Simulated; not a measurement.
# Hf2Br: structure types compared, part 4 of 4

Aim: relax 2 candidate structures of Hf2Br by the same steps and rank them by energy.

DFT PBE, scalar-relativistic, plane waves, PAW.

## Step 8: Relaxing cell and atoms (candidate B)

File input.yaml:

```yaml
crystal:
  lattice:
    - [0.0, 3.2289567428, 3.2289567428]
    - [3.2289567428, 0.0, 3.2289567428]
    - [3.2289567428, 3.2289567428, 0.0]
  atoms:
    - { symbol: Hf, position: [0.25, 0.25, 0.25] }
    - { symbol: Hf, position: [0.75, 0.75, 0.75] }
    - { symbol: Br, position: [0.0, 0.0, 0.0] }
basis:
  ecutwfc: 420
kpoints:
  mp_grid: { grid: [12, 12, 12] }
hamiltonian:
  xc: pbe
scf:
  occupations: { method: gaussian, width: 0.1 }
output:
  forces: true
  stress: true
  eigenvalues: true
relax:
  adjacent_minimum: "off"
  f_tol: 0.01
  max_steps: 80
  cell: { stress_tol: 0.05 }
```

On the command line:

```console
> dft run input.yaml --threads 1 --pin off --max-ram 2560MiB --backend cpu --events-out ev --progress --plain --runs-dir out
```

Log:

```text
Warning: RAYON_NUM_THREADS=1 ignored (pool sized by the plan → 1); use --threads N
Engine: dft, aarch64-unknown-linux-gnu
Pseudopotentials: kind: paw
Pseudopotential: Hf, paw, valence charge 26, recommended cutoff 420 eV (normal), Hf.paw
Pseudopotential: Br, paw, valence charge 7, recommended cutoff 420 eV (normal), Br.paw
Functional definition: PBE
  parameter kappa = 0.804
  parameter beta = 0.06672455060314922
  exchange = pbe_x(kappa = kappa, mu = beta*pi^2/3)
  correlation = pbe_c(beta = beta)
Crystal: 3 atoms, lattice volume = 67.331 Å³
Basis set: ecut = 420 eV, 1363 PW (Γ), exchange–correlation on 64×64×64 points (8 copies of the dense FFT grid, shifted against one another)
Bands: 36, of which v1, the nominal top of the filled ones, is band 30 counted from 1 (29 counted from 0)
Symmetry: 48 space group operations
Space group: Fm-3m (ITA 225), of the structure as read, at distance tolerance 4.1e-5 Å
k-points: 72 of 1728
Non-local potential: Hf, projectors of the file, l = 0: 3, l = 1: 2, l = 2: 2, l = 3: 3
Non-local potential: Br, projectors of the file, l = 0: 2, l = 1: 2, l = 2: 2
PAW form: soft (Blöchl's): semilocal exchange-correlation on the pseudo side does not see the compensation charge
PAW one-centre angular grid: Hf, 590 points (default); XC on 64 Gauss nodes
PAW one-centre angular grid: Br, 110 points (default); XC on 64 Gauss nodes
Initial density: superposition of atomic densities (neutral atoms: chi_scale 0, normalization atom), corrected by the library's trained network
Initial wavefunctions: pseudopotential atomic-orbital guess
Functional: x = pbe(κ = 0.804, μ = 0.2195149727645171), c = pbe(β = 0.06672455060314922)
SCF iter   1: F=—  HF=-34224.187990 eV  |F-HF|=—  |Δ(HF+E_count)|=         —  Δρ=5.43e-3  dr2=2.60e-2  ethr=1.77e-3  ⟨swp⟩=5.7  Hψ=9142  notcnv=0
preconditioner: auto → Kerker (q_TF=auto, 2.669 Å⁻¹)  [metal: Δε(μ)=0.017 eV  Ē_g=16.731 eV  σ=0.100 eV  W_gap=0.10  n_scr=14 (ndim 8)  ℏωp=33.6 eV  f_vac=0.000  D(μ)=1.93/eV (n_scr^D=14)]
SCF iter   2: F=—  HF=-34224.183318 eV  |F-HF|=—  |Δ(HF+E_count)|=   4.67e-3  Δρ=3.03e-3  dr2=7.40e-3  ethr=4.41e-5  ⟨swp⟩=2.2  Hψ=4301  notcnv=0
SCF iter   3: F=—  HF=-34224.182106 eV  |F-HF|=—  |Δ(HF+E_count)|=   1.21e-3  Δρ=7.71e-4  dr2=5.94e-4  ethr=1.25e-5  ⟨swp⟩=2.0  Hψ=3972  notcnv=0
SCF iter   4: F=—  HF=-34224.181521 eV  |F-HF|=—  |Δ(HF+E_count)|=   5.84e-4  Δρ=4.62e-4  dr2=9.21e-5  ethr=1.01e-6  ⟨swp⟩=2.3  Hψ=4737  notcnv=0
SCF iter   5: F=—  HF=-34224.181550 eV  |F-HF|=—  |Δ(HF+E_count)|=   2.88e-5  Δρ=7.97e-5  dr2=4.99e-6  ethr=1.56e-7  ⟨swp⟩=2.0  Hψ=4455  notcnv=0
SCF iter   6: F=—  HF=-34224.181551 eV  |F-HF|=—  |Δ(HF+E_count)|=   5.52e-7  Δρ=3.43e-5  dr2=1.35e-6  ethr=8.45e-9  ⟨swp⟩=2.1  Hψ=4623  notcnv=0
SCF iter   7: F=—  HF=-34224.181551 eV  |F-HF|=—  |Δ(HF+E_count)|=   1.65e-7  Δρ=2.08e-5  dr2=3.97e-7  ethr=2.29e-9  ⟨swp⟩=2.0  Hψ=3876  notcnv=0
SCF iter   8: F=-34224.181550 eV  HF=-34224.181550 eV  |F-HF|=1.92e-8  |Δ(HF+E_count)|=   4.30e-8  Δρ=6.25e-6  dr2=4.27e-8  ethr=1.69e-10  ⟨swp⟩=8.8  Hψ=13657  notcnv=0
SCF 1 converged in 8 iterations: F = -34224.181550 eV  dr2 = 4.27e-8
relax step   1: F+E_penalty+E_count = -34224.18155046 eV  Δ(F+E_penalty+E_count) = +0.000e0 eV  max|allowed force component| = 3.392e-17 eV/Å  Δτ_max = 0.0000 Å  P = +1.678 GPa  Ω = 67.331 Å³  (8 SCF iters, dr2 threshold 1.00e-7 eV, accepted)
Crystal: 3 atoms, lattice volume = 70.060 Å³
Initial density: handed on by an earlier stage of this run
Initial wavefunctions: those handed on with the density
iter 1 solved again at ethr=2.43e-5 eV; its pass at ethr=3.10e-3 eV (dr2=1.43e-2 eV) is discarded
SCF iter   1: F=—  HF=-34224.186764 eV  |F-HF|=—  |Δ(HF+E_count)|=         —  Δρ=3.20e-3  dr2=1.42e-2  ethr=2.43e-5  ⟨swp⟩=1.0  Hψ=12228  notcnv=0
preconditioner: auto → Kerker (q_TF=auto, 2.651 Å⁻¹)  [metal: Δε(μ)=0.008 eV  Ē_g=16.727 eV  σ=0.100 eV  W_gap=0.05  n_scr=14 (ndim 8)  ℏωp=32.9 eV  f_vac=0.000  D(μ)=1.84/eV (n_scr^D=14)]
SCF iter   2: F=—  HF=-34224.183612 eV  |F-HF|=—  |Δ(HF+E_count)|=   3.15e-3  Δρ=1.79e-3  dr2=4.81e-3  ethr=2.41e-5  ⟨swp⟩=2.0  Hψ=2816  notcnv=0
SCF iter   3: F=—  HF=-34224.181959 eV  |F-HF|=—  |Δ(HF+E_count)|=   1.65e-3  Δρ=3.40e-4  dr2=6.95e-5  ethr=8.15e-6  ⟨swp⟩=2.0  Hψ=3903  notcnv=0
SCF iter   4: F=—  HF=-34224.182008 eV  |F-HF|=—  |Δ(HF+E_count)|=   4.92e-5  Δρ=1.58e-4  dr2=1.50e-5  ethr=1.18e-7  ⟨swp⟩=2.6  Hψ=4878  notcnv=0
SCF iter   5: F=—  HF=-34224.181959 eV  |F-HF|=—  |Δ(HF+E_count)|=   4.89e-5  Δρ=5.36e-5  dr2=1.61e-6  ethr=2.54e-8  ⟨swp⟩=2.0  Hψ=4731  notcnv=0
SCF iter   6: F=—  HF=-34224.181958 eV  |F-HF|=—  |Δ(HF+E_count)|=   1.01e-6  Δρ=1.06e-5  dr2=1.09e-7  ethr=5.08e-10  ⟨swp⟩=7.9  Hψ=14156  notcnv=0
SCF iter   7: F=-34224.181958 eV  HF=-34224.181958 eV  |F-HF|=5.24e-8  |Δ(HF+E_count)|=   3.92e-8  Δρ=3.65e-6  dr2=1.38e-8  ethr=1.85e-10  ⟨swp⟩=4.0  Hψ=9148  notcnv=0
SCF 2 converged in 7 iterations: F = -34224.181958 eV  dr2 = 1.38e-8
relax step   2: F+E_penalty+E_count = -34224.18195816 eV  Δ(F+E_penalty+E_count) = -4.077e-4 eV  max|allowed force component| = 1.881e-16 eV/Å  Δτ_max = 0.0000 Å  P = -1.462 GPa  Ω = 70.060 Å³  energy of the carried Pulay correction = -5.246e-4 eV  (7 SCF iters, dr2 threshold 3.00e-7 eV, accepted)
Crystal: 3 atoms, lattice volume = 68.763 Å³
iter 1 solved again at ethr=5.13e-6 eV; its pass at ethr=3.10e-3 eV (dr2=3.03e-3 eV) is discarded
SCF iter   1: F=—  HF=-34224.189426 eV  |F-HF|=—  |Δ(HF+E_count)|=         —  Δρ=1.50e-3  dr2=3.03e-3  ethr=5.13e-6  ⟨swp⟩=1.1  Hψ=12076  notcnv=0
preconditioner: auto → Kerker (q_TF=auto, 2.660 Å⁻¹)  [metal: Δε(μ)=0.011 eV  Ē_g=16.757 eV  σ=0.100 eV  W_gap=0.06  n_scr=14 (ndim 8)  ℏωp=33.2 eV  f_vac=0.000  D(μ)=1.96/eV (n_scr^D=14)]
SCF iter   2: F=—  HF=-34224.188758 eV  |F-HF|=—  |Δ(HF+E_count)|=   6.68e-4  Δρ=8.35e-4  dr2=1.00e-3  ethr=5.13e-6  ⟨swp⟩=2.0  Hψ=2863  notcnv=0
SCF iter   3: F=—  HF=-34224.188418 eV  |F-HF|=—  |Δ(HF+E_count)|=   3.40e-4  Δρ=1.80e-4  dr2=2.30e-5  ethr=1.70e-6  ⟨swp⟩=2.0  Hψ=3956  notcnv=0
SCF iter   4: F=—  HF=-34224.188419 eV  |F-HF|=—  |Δ(HF+E_count)|=   1.26e-6  Δρ=1.14e-4  dr2=6.11e-6  ethr=3.90e-8  ⟨swp⟩=2.2  Hψ=4736  notcnv=0
SCF iter   5: F=—  HF=-34224.188418 eV  |F-HF|=—  |Δ(HF+E_count)|=   1.35e-6  Δρ=4.28e-5  dr2=9.78e-7  ethr=1.03e-8  ⟨swp⟩=2.0  Hψ=3672  notcnv=0
SCF iter   6: F=-34224.188418 eV  HF=-34224.188418 eV  |F-HF|=3.61e-8  |Δ(HF+E_count)|=   4.19e-9  Δρ=8.09e-6  dr2=4.19e-8  ethr=5.08e-10  ⟨swp⟩=6.0  Hψ=11828  notcnv=0
SCF 3 converged in 6 iterations: F = -34224.188418 eV  dr2 = 4.19e-8
relax step   3: F+E_penalty+E_count = -34224.18841752 eV  Δ(F+E_penalty+E_count) = -6.459e-3 eV  max|allowed force component| = 1.511e-16 eV/Å  Δτ_max = 0.0000 Å  P = -0.049 GPa  Ω = 68.763 Å³  energy of the carried Pulay correction = -2.778e-4 eV  (6 SCF iters, dr2 threshold 3.00e-7 eV, accepted)
Initial wavefunctions: pseudopotential atomic-orbital guess (no wavefunctions were taken with the density)
iter 1 solved again at ethr=1.17e-8 eV; its pass at ethr=3.10e-3 eV (dr2=6.90e-6 eV) is discarded
SCF iter   1: F=—  HF=-34224.188682 eV  |F-HF|=—  |Δ(HF+E_count)|=         —  Δρ=2.48e-5  dr2=9.18e-8  ethr=1.17e-8  ⟨swp⟩=4.8  Hψ=19111  notcnv=0
preconditioner: auto → Kerker (q_TF=auto, 2.660 Å⁻¹)  [metal: Δε(μ)=0.012 eV  Ē_g=16.754 eV  σ=0.100 eV  W_gap=0.06  n_scr=14 (ndim 8)  ℏωp=33.2 eV  f_vac=0.000  D(μ)=1.93/eV (n_scr^D=14)]
SCF iter   2: F=—  HF=-34224.188694 eV  |F-HF|=—  |Δ(HF+E_count)|=   1.15e-5  Δρ=1.68e-5  dr2=1.07e-7  ethr=1.56e-10  ⟨swp⟩=3.0  Hψ=5828  notcnv=0
SCF iter   3: F=—  HF=-34224.188694 eV  |F-HF|=—  |Δ(HF+E_count)|=   1.69e-8  Δρ=9.99e-6  dr2=3.16e-8  ethr=1.56e-10  ⟨swp⟩=2.0  Hψ=4435  notcnv=0
SCF iter   4: F=—  HF=-34224.188694 eV  |F-HF|=—  |Δ(HF+E_count)|=   1.11e-8  Δρ=1.25e-6  dr2=1.32e-9  ethr=5.35e-11  ⟨swp⟩=2.9  Hψ=4577  notcnv=0
SCF iter   5: F=—  HF=-34224.188694 eV  |F-HF|=—  |Δ(HF+E_count)|=  2.26e-10  Δρ=4.74e-7  dr2=2.25e-10  ethr=2.24e-12  ⟨swp⟩=2.0  Hψ=4713  notcnv=0
SCF iter   6: F=-34224.188694 eV  HF=-34224.188694 eV  |F-HF|=1.46e-11  |Δ(HF+E_count)|=  4.37e-11  Δρ=1.26e-7  dr2=2.38e-11  ethr=1.00e-12  ⟨swp⟩=5.3  Hψ=15326  notcnv=0
SCF 4 converged in 6 iterations: F = -34224.188694 eV  dr2 = 2.38e-11
relax step   4: F+E_penalty+E_count = -34224.18869400 eV  Δ(F+E_penalty+E_count) = -2.765e-4 eV  max|allowed force component| = 1.480e-16 eV/Å  Δτ_max = 0.0000 Å  P = -0.050 GPa  Ω = 68.763 Å³  stress off target by 4.98e-2 GPa  SCF on the basis re-selected at this cell (its energy is not comparable with the rows above)  (6 SCF iters)
basis re-selected at this cell: Δ(F+E_penalty+E_count) = -2.765e-4 eV, ΔP = -0.001 GPa vs the last step (what re-selecting the basis moved, of the pressure what is left beyond the Pulay correction that the steps carried, after the strain that the cell walked since its last selection, with what the two solves' SCF thresholds leave and, on support functions, any second-order correction that the steps lacked; it is no measure of the basis error at this ecutwfc). This SCF's stress stands 4.98e-2 GPa from its target on what of the cell is left free (relax.cell.stress_tol is 5.00e-2 GPa) and its largest allowed force component is 1.48e-16 eV/Å (relax.f_tol is 1.00e-2 eV/Å): within both
SCF converged after 6 iterations
Free energy (F): -34224.188694 eV
Harris-Foulkes:  -34224.188694 eV  (|F-HF|=1.46e-11)
Internal energy: -34224.179044 eV  (E = F + TS)
E sigma→0 (E₀):  -34224.183869 eV
Entropy (-TS):   -0.009650 eV (-3.217 meV/atom)
Fermi energy:    16.247473 eV
--- Per-component energies (eV) ---
  E_band       = -104.928716
  E_kinetic    = 982.695052
  E_local      = -11999.171577  (includes V_loc(G=0)·N_el)
  E_nonlocal   = -2419.138923
  E_hartree    = 5564.630066
  E_xc         = -863.666619
  E_vxc        = -635.248193  (∫ρ·V_xc dr)
  E_paw        = -16100.794005  (= ΣΔE_a)
  E_vpaw       = 2836.674673  (= ΣTr[D̂ρ^β])
  E_aug_tail   = -0.000002  (compensation charges beyond the density's cutoff)
  E_ewald      = -9388.733036
  E_smearing   = -0.009650  (= −TS)
  E_closure    = 0.000000  (closes the sum)
  Σ components = -34224.188694   (vs F -34224.188694, Δ=0.00e0)
--- Forces (eV/Å), atoms counted from 1 ---
  atom   1  Hf     0.00000000     0.00000000     0.00000000
  atom   2  Hf    -0.00000000    -0.00000000     0.00000000
  atom   3  Br     0.00000000    -0.00000000     0.00000000
  max |Σ_I F_I| component: 5.55e-17 eV/Å
--- Stress (GPa, compression-positive) ---
       -0.049836      -0.000000      -0.000000
       -0.000000      -0.049836      -0.000000
       -0.000000      -0.000000      -0.049836
  P = ⅓ Tr σ = -0.0498 GPa (-0.498 kbar)
--- Band table (eV; the first three rows and the last of 72) ---
  k-point 0: bands = ["-46.2820", "-46.2387", "-15.0642", "-15.0642", "-15.0642", "-14.8064", "-14.8064", "-14.8064", "-2.4200", "3.7265", "3.7304", "3.7407", "3.7407", "3.7407", "3.7642", "3.7642", "3.7642", "3.7656", "3.7656", "3.7656", "3.7749", "3.7749", "3.7749", "8.9149", "8.9149", "8.9149", "12.5917", "14.2591", "14.2591", "18.6000", "18.6000", "18.6000", "19.2024", "19.2024", "19.2024", "20.9031"]
  k-point 1: bands = ["-46.2813", "-46.2394", "-15.0612", "-15.0602", "-15.0602", "-14.8130", "-14.8112", "-14.8112", "-2.4023", "3.7262", "3.7290", "3.7409", "3.7409", "3.7412", "3.7631", "3.7631", "3.7638", "3.7655", "3.7658", "3.7658", "3.7751", "3.7751", "3.7756", "8.8378", "8.9340", "8.9340", "12.8239", "14.3135", "14.3135", "18.0481", "18.4358", "18.4358", "19.2942", "19.2942", "19.5860", "20.5113"]
  k-point 2: bands = ["-46.2791", "-46.2415", "-15.0523", "-15.0483", "-15.0483", "-14.8316", "-14.8250", "-14.8250", "-2.3540", "3.7240", "3.7261", "3.7414", "3.7414", "3.7423", "3.7603", "3.7603", "3.7626", "3.7659", "3.7665", "3.7665", "3.7755", "3.7755", "3.7771", "8.6716", "8.9869", "8.9869", "13.4242", "14.4764", "14.4764", "17.3496", "18.0957", "18.0957", "19.0954", "19.2889", "19.2889", "20.0794"]
  k-point 71: bands = ["-46.2601", "-46.2601", "-15.1560", "-15.1313", "-14.9448", "-14.9448", "-14.7593", "-14.7561", "-2.0833", "3.7098", "3.7098", "3.7309", "3.7360", "3.7438", "3.7438", "3.7549", "3.7596", "3.7606", "3.7609", "3.7780", "3.7780", "3.7974", "3.7987", "8.6318", "8.6318", "9.4514", "14.1279", "15.0009", "15.0009", "17.0310", "17.0310", "17.1201", "18.1430", "19.1740", "19.7822", "19.7822"]
--- Relaxed structure (3 steps of the walk, 3 accepted, 1 SCFs on fresh bases) ---
  F+E_penalty+E_count = -34224.18869400 eV   max|allowed force component| = 1.480e-16 eV/Å   (the final SCF, on the basis selected at the relaxed cell)
  cell:  # Å, volume = 68.7625 Å³
    - [-2.547686016447795e-34, 3.251676269294787, 3.251676269294787]
    - [3.251676269294787, -6.241830740297097e-34, 3.251676269294787]
    - [3.251676269294787, 3.251676269294787, -6.369215041119487e-35]
  atoms:
    - { symbol: Hf, position: [0.25, 0.25, 0.25] }
    - { symbol: Hf, position: [0.7500000000000001, 0.7500000000000001, 0.7500000000000001] }
    - { symbol: Br, position: [2.76275008210793e-34, -3.8044766872805605e-34, -1.5719095294752015e-34] }
```

Wall time 44 s (1 thread of Arm Neoverse V1, shared host); peak memory 0.43 GiB.

The steps of the relaxation:

| step | E - E(step 1) (eV/cell) | largest force component (eV/Å) | pressure (GPa) | volume (Å³) |
| --- | --- | --- | --- | --- |
| 1 | 0.0000 | 0.0000 | 1.68 | 67.33 |
| 2 | -0.0004 | 0.0000 | -1.46 | 70.06 |
| 3 | -0.0069 | 0.0000 | -0.05 | 68.76 |
| 4 | -0.0071 | 0.0000 | -0.05 | 68.76 |

Step 1 is the start. Step 4 repeats the geometry before it on a plane-wave basis chosen anew for that cell, so its energy need not be comparable with the rows above.

Lengths and angles in the start's conventional setting:

|  | before | after | change |
| --- | --- | --- | --- |
| a (Å) | 6.458 | 6.503 | +0.7 % |
| b (Å) | 6.458 | 6.503 | +0.7 % |
| c (Å) | 6.458 | 6.503 | +0.7 % |
| volume (Å³/atom) | 22.44 | 22.92 | +2.1 % |
| shortest distance (Å) | 2.796 | 2.816 | +0.7 % |
| space group (0.01 Å) | Fm-3m | Fm-3m | same |

Forces and stress were held to the start's 48 operations: a distortion of lower symmetry was not tested.

## Step 9: Changed: hubbard.sites [{species: Hf, l: d, u_eff: 8.0}], hubbard.double_counting fll, dr2_threshold 1.0e-05

File input.yaml:

```yaml
crystal:
  lattice:
    - [0.0, 3.2516762693, 3.2516762693]
    - [3.2516762693, 0.0, 3.2516762693]
    - [3.2516762693, 3.2516762693, 0.0]
  atoms:
    - { symbol: Hf, position: [0.25, 0.25, 0.25] }
    - { symbol: Hf, position: [0.75, 0.75, 0.75] }
    - { symbol: Br, position: [0.0, 0.0, 0.0] }
basis:
  ecutwfc: 420
kpoints:
  mp_grid: { grid: [12, 12, 12] }
hamiltonian:
  xc: pbe
  hubbard: { sites: [{ species: Hf, l: d, u_eff: 8.0 }], double_counting: fll }
scf:
  occupations: { method: gaussian, width: 0.1 }
  convergence: { dr2_threshold: 1.0e-05 }
output:
  forces: true
  eigenvalues: true
  stress: true
```

On the command line:

```console
> dft run input.yaml --threads 1 --pin off --max-ram 2560MiB --backend cpu --events-out ev --progress --plain --runs-dir out
```

Log, shortened:

```text
Warning: scf.convergence.dr2_threshold = 1e-5 eV is looser than this run's default, which is 1e-7 eV or tighter. The error in the forces grows as the threshold's square root, so leave the key out unless less accurate forces are enough
Warning: output.stress: scf.convergence.dr2_threshold = 1e-5 eV is looser than the 3e-10 eV advised for a printed stress (1e-10 eV for each atom of the cell: 3). What an SCF threshold leaves in a stress goes as its square root, and in the free energy as the threshold itself, and one [...]
Warning: RAYON_NUM_THREADS=1 ignored (pool sized by the plan → 1); use --threads N
[...]
SCF converged after 9 iterations
Free energy (F): -34209.519529 eV
[...]
E sigma→0 (E₀):  -34209.512909 eV
Entropy (-TS):   -0.013241 eV (-4.414 meV/atom)
Fermi energy:    16.873665 eV
[...]
--- Forces (eV/Å), atoms counted from 1 ---
  atom   1  Hf    -0.00000000     0.00000000     0.00000000
  atom   2  Hf     0.00000000     0.00000000     0.00000000
  atom   3  Br    -0.00000000    -0.00000000     0.00000000
[...]
--- Stress (GPa, compression-positive) ---
       16.911363       0.000000       0.000000
       -0.000000      16.911363       0.000000
        0.000000       0.000000      16.911363
  P = ⅓ Tr σ = 16.9114 GPa (169.114 kbar)
--- Band table (eV; the first three rows and the last of 72) ---
[...]
Occupation matrices written to <dir>
```

Run time: 15 s. Hardware: 1 thread of Arm Neoverse V1, shared host; peak memory 0.53 GiB.

```tsv
run	ending	energy change	pressure (GPa)	gap (eV)	force (eV/Å)	cycles	time
step 8	converged	0	0.0	0.00	0.00	-	44 s
variant	converged	+4.89 eV/atom (U changed: no physical gain or loss)	16.9	0.00	0.00	9	15 s
```

Changing the Hubbard U and convergence setting moves the energy by +4.89 eV/atom, and the pressure goes from 0.0 to 16.9 GPa. The U term adds an energy of its own, so the shift says nothing about which run is better.

## Step 10: What came out

The summary covers parts 1 to 4.

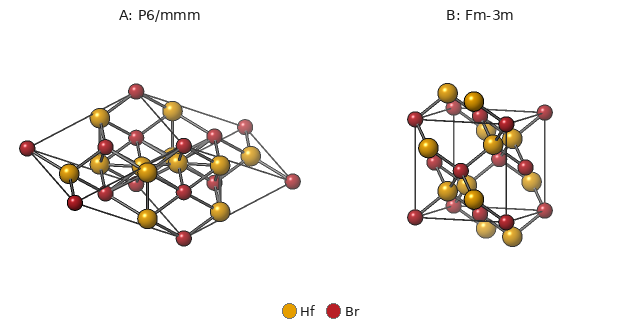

The relaxed structures, one cell each, at one scale.

Formation energies count from the elements, computed with the same settings in runs not shown here.

```
candidate                                start  space group at the end  atoms  volume (Å³/atom)  energy above the lowest (meV/atom)  gap on the mesh (eV)  formation energy (eV/atom)
        B  anti-fluorite type (Fm-3m, No. 225)                   Fm-3m      3             22.92                                 0.0                  0.00                      +0.573
        A          AlB2 type (P6/mmm, No. 191)                  P6/mmm      3             23.89                               168.5                  0.00                      +0.742
```

In words: The lowest is B, in Fm-3m; A follows 169 meV/atom higher. Other structures, not tried here, may lie lower. The lowest formation energy here, +0.57 eV/atom, is positive, so the elements lie lower than the structures tried; another structure of the compound can lie lower. The runs treat Hf without spin-orbit coupling. Spin polarisation is off in the runs that give these values; a magnetic solution could lie lower.
